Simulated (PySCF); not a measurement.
C7H11NSi (SMILES CCC1=C[C@H]([SiH2]C#N)C1)

```xyz
20

C     2.7316    0.3887    0.7250
C     2.2342   -0.3398   -0.5264
C     0.7497   -0.3258   -0.5935
C    -0.1650    0.3266   -1.3111
C    -1.3390   -0.2836   -0.5923
Si   -2.3942    0.9486    0.3924
C    -3.5979   -0.0543    1.4112
N    -4.3364   -0.6680    2.0361
C    -0.2734   -1.0711    0.2249
H     3.8177    0.3663    0.7702
H     2.3388   -0.0836    1.6225
H     2.4073    1.4270    0.7117
H     2.6397    0.1436   -1.4182
H     2.5885   -1.3742   -0.5032
H    -0.1195    1.0412   -2.1133
H    -1.9580   -0.9271   -1.2231
H    -3.1930    1.8046   -0.4871
H    -1.5810    1.7140    1.3401
H    -0.2938   -2.1484    0.0647
H    -0.2614   -0.8740    1.2968
```

Geometry: GFN2-xTB.

Computed with PBE0/pcSseg-1, SCF density, gas phase, non-relativistic in PySCF.

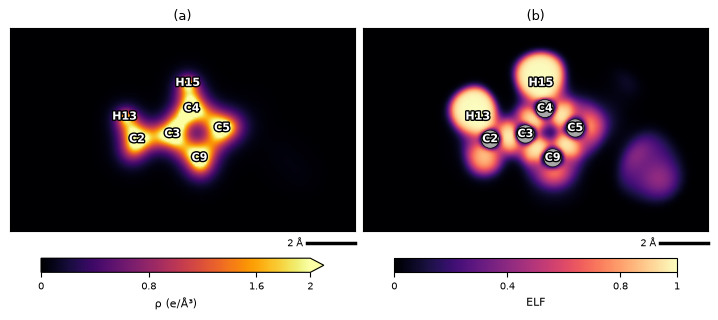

Figure 1. (a) total electron density; (b) electron localisation function on the plane of atoms C4, C5 and C9. Grey discs cover the atomic cores in the ELF map.

### Read the bonding off the picture.

- The plane passes through C and H nuclei.
- C–C (1.33 Å): ρ at the midpoint is about 2.3 e/Å³; the ELF peaks at about 0.90 between the atoms (a multiple bond).
- C–H (1.08 Å): ρ at the midpoint is about 2 e/Å³; the ELF climbs to about 1 towards the hydrogen, as it does in any bond to H: an ordinary covalent bond to hydrogen.
- C–C (1.49 Å): the density is about 1.8 e/Å³ at the midpoint; the ELF peaks at about 0.95 between the atoms; a covalent bond.
- C–C (1.51 Å): the density is about 1.7 e/Å³ at the midpoint; the ELF peaks at about 0.95 between the atoms; a covalent bond.

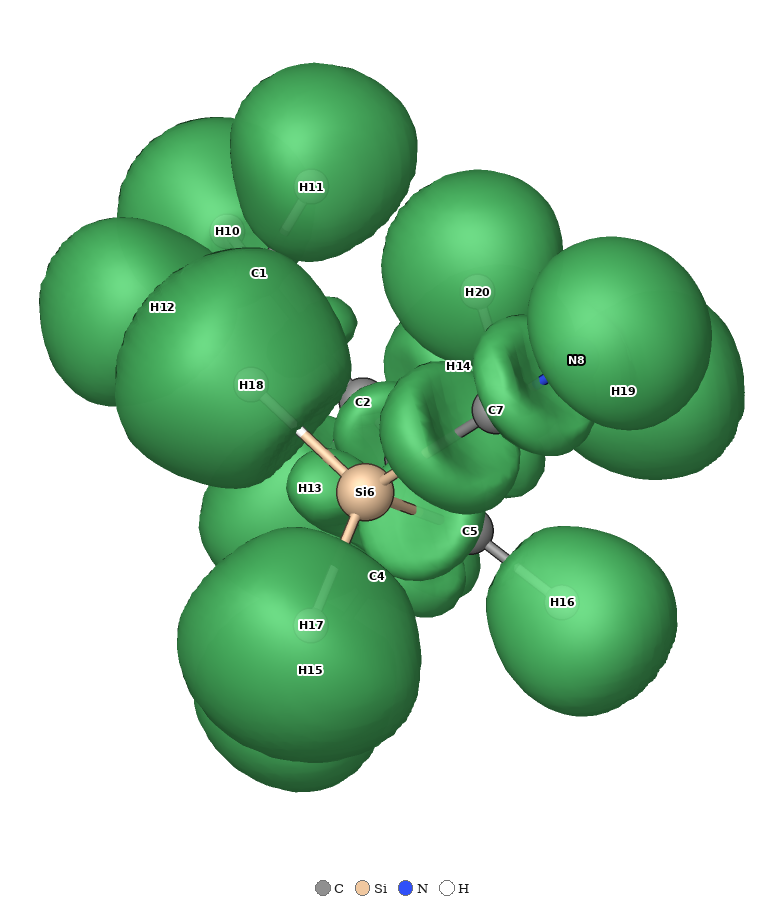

Figure 2. Isosurface of the electron localisation function at 0.8 (green), seen at an oblique angle. Only the valence region is drawn (cores and ρ < 0.01 e/Å³ removed).

### Describe the localisation domains.

The ELF exceeds this value in six regions between bonded C–C atoms (shared pairs), one region between bonded C–N atoms (shared pairs), two regions between bonded C–Si atoms (shared pairs), eleven regions around hydrogen nuclei and one lobe on N, pointing away from the bonds (lone pairs). Along the contacts the grid gives the following. C–N (1.15 Å): the ELF peaks at about 0.85 between the atoms; a short, multiple covalent bond.

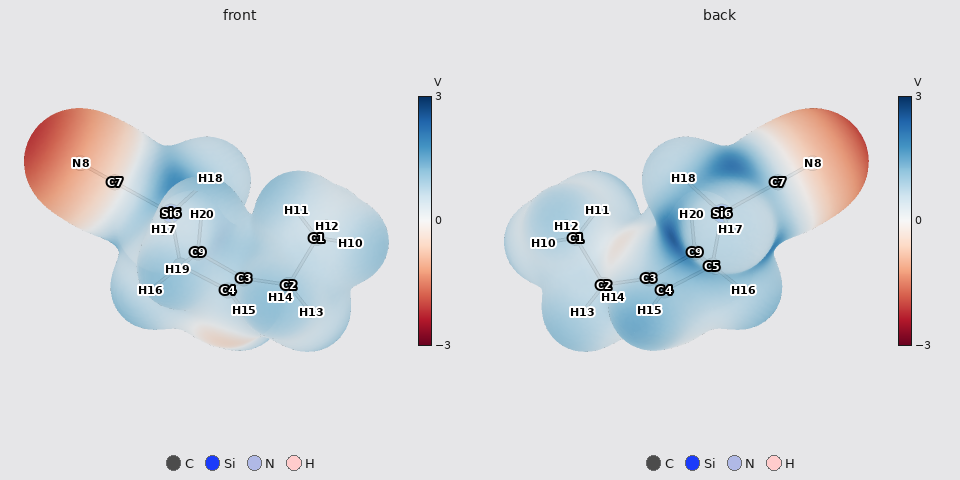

Figure 3. The molecular electrostatic potential painted on the density surface at 0.004 e/bohr³, seen from the front and from behind; red is negative and blue positive.

### Describe the electrostatic potential map.

The most negative region (about −2.1 V) lies over N8, the most positive (about +2.2 V) over Si6. N8 is a likely acceptor of a hydrogen bond.

Time and hardware: the PBE0/pcSseg-1 NMR shielding run behind this (20 atoms in its input) needed 58 s of wall time on one thread of Arm Neoverse V1, with a peak memory of 1 GiB. The host was shared with other jobs.
